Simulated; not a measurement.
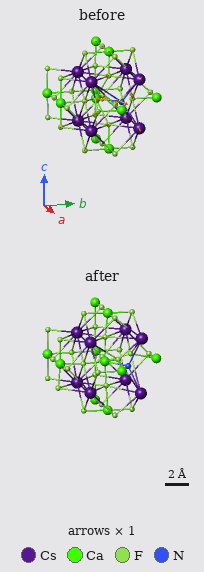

The structure of a defect cell of composition Cs₈Ca₈F₂₄N (cell charge +1) before (top) and after (bottom) a relaxation, at one scale. The orange arrows give the displacements, at their true length.

A ball-and-stick model of the atoms within 5.8 Å of the atom that moves most (axes of the cell of the calculation (origin shifted)), seen slightly off an axis.

All numbers below come from DFT, PBEsol, PAW, plane waves.

Input
```yaml
crystal:
  lattice:
    - [8.988828, 0.000000, 0.000000]
    - [0.000000, 8.988828, 0.000000]
    - [0.000000, 0.000000, 8.988828]
  atoms:
    - { symbol: Cs, position: [0.999862, 0.998239, 0.000225] }
    - { symbol: Cs, position: [0.998038, 0.995783, 0.501472] }
    - { symbol: Cs, position: [0.998551, 0.499821, 0.000631] }
    - { symbol: Cs, position: [0.996382, 0.498889, 0.502460] }
    - { symbol: Cs, position: [0.500242, 0.999822, 0.998805] }
    - { symbol: Cs, position: [0.498409, 0.001343, 0.499654] }
    - { symbol: Cs, position: [0.498539, 0.500593, 0.996772] }
    - { symbol: Cs, position: [0.497149, 0.501447, 0.498480] }
    - { symbol: Ca, position: [0.140560, 0.144714, 0.251592] }
    - { symbol: Ca, position: [0.253616, 0.252664, 0.749259] }
    - { symbol: Ca, position: [0.251137, 0.749433, 0.247845] }
    - { symbol: Ca, position: [0.246268, 0.747551, 0.749447] }
    - { symbol: Ca, position: [0.752348, 0.249421, 0.249728] }
    - { symbol: Ca, position: [0.750955, 0.252387, 0.750138] }
    - { symbol: Ca, position: [0.751274, 0.745511, 0.245983] }
    - { symbol: Ca, position: [0.750707, 0.751904, 0.750626] }
    - { symbol: F, position: [0.246984, 0.248595, 0.997815] }
    - { symbol: F, position: [0.254061, 0.249206, 0.499863] }
    - { symbol: F, position: [0.246744, 0.750039, 0.999132] }
    - { symbol: F, position: [0.247958, 0.749513, 0.501799] }
    - { symbol: F, position: [0.754478, 0.245988, 0.998613] }
    - { symbol: F, position: [0.748778, 0.246040, 0.499020] }
    - { symbol: F, position: [0.752950, 0.751649, 0.996149] }
    - { symbol: F, position: [0.749285, 0.748691, 0.499137] }
    - { symbol: F, position: [0.001221, 0.250418, 0.248294] }
    - { symbol: F, position: [0.000814, 0.251280, 0.750615] }
    - { symbol: F, position: [0.001894, 0.751554, 0.250717] }
    - { symbol: F, position: [0.000942, 0.749217, 0.750085] }
    - { symbol: F, position: [0.497863, 0.250902, 0.250230] }
    - { symbol: F, position: [0.497996, 0.246415, 0.748069] }
    - { symbol: F, position: [0.501230, 0.746558, 0.247962] }
    - { symbol: F, position: [0.498818, 0.751916, 0.753533] }
    - { symbol: F, position: [0.250865, 0.999445, 0.254356] }
    - { symbol: F, position: [0.251365, 0.000736, 0.745653] }
    - { symbol: F, position: [0.249357, 0.495503, 0.249957] }
    - { symbol: F, position: [0.250185, 0.498078, 0.751946] }
    - { symbol: F, position: [0.748805, 0.001685, 0.248859] }
    - { symbol: F, position: [0.751904, 0.998608, 0.751642] }
    - { symbol: F, position: [0.753114, 0.503819, 0.249830] }
    - { symbol: F, position: [0.748869, 0.501824, 0.747593] }
    - { symbol: N, position: [0.357458, 0.353651, 0.248158] }
  symmetry: { detect: false }
kpoints:
  mp_grid: { grid: [1, 1, 1], shift: [0.25, 0.25, 0.25] }
hamiltonian:
  xc: pbesol
total_charge: 1
scf:
  occupations: { method: fermi_dirac, width: 0.01 }
relax:
  f_tol: 0.03
  max_steps: 80
  escape_saddle: false
  adjacent_minimum: "off"
output:
  forces: true
  eigenvalues: true
  populations: true
  charged_corrections: { epsilon: 8 }
```

Command:
```bash
dft run in.yaml --threads 8 --pin off --max-ram 13300MiB --runs-dir r --events-out ev --progress --plain
```

Q: What changed between the two?

A: Over 12 accepted moves (13 points after the start) the energy falls by 9.783 eV per cell of the calculation. The largest force component goes from 17 to 0.018 eV/Å. The line search rejected the trial step at point 11 of the run. The largest move is that of Ca9, 0.97 Å along [1 1 0]. Largest moves by element: Ca 0.97 Å, F 0.72 Å, N 0.69 Å, Cs 0.39 Å. The cell doesn't change. Among the contacts that change: Ca9–F29 3.351 → 2.407 Å, Ca9–F35 3.301 → 2.425 Å, Cs2–Ca9 2.912 → 3.733 Å, Cs1–Ca9 2.905 → 3.663 Å. New bonds form: Ca9–F29 (3.35 → 2.41 Å), Ca9–F35 (3.30 → 2.43 Å). Bond angles that change, for instance: F17–Ca9–F18 117.8° → 175.6°, F25–Ca9–F33 164.4° → 107.4°, F18–Ca9–N41 58.8° → 93.7°.

Limits of the set-up: the cell is charged, on a uniform background, and energies carry no finite-size correction.

The PBEsol relaxation behind this (41 atoms in its input) needed 33 s on 8 threads of Intel Xeon 6975P-C. The host was shared, so the time is rough. The program was a development build.
